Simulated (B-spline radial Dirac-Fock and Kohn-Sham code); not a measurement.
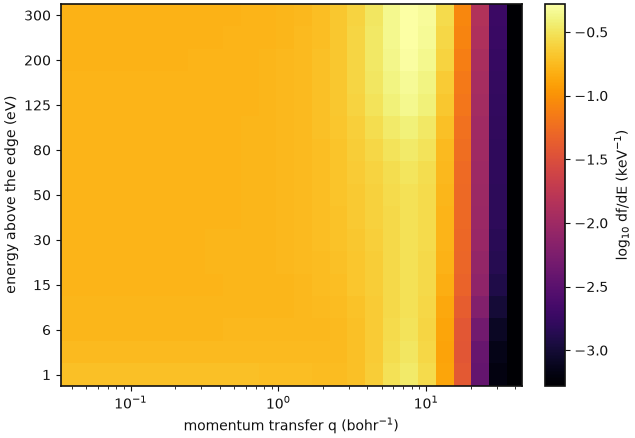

The generalised oscillator strength of one subshell against momentum transfer and energy above the edge (a Bethe surface; one row an energy, not to scale). Species: the berkelium atom, N2 (4p1/2) edge at 1558.0 eV. The calculation used first Born approximation, a Dirac–Hartree–Slater potential with a Latter tail, continuum alone (no white lines) (a B-spline radial atomic code).

> What is the optical limit 250 eV above the edge?

0.159 keV⁻¹.

> Is there a maximum at finite q at 250 eV above the edge?

Yes, 0.519 keV⁻¹ near q = 7.6 bohr⁻¹.
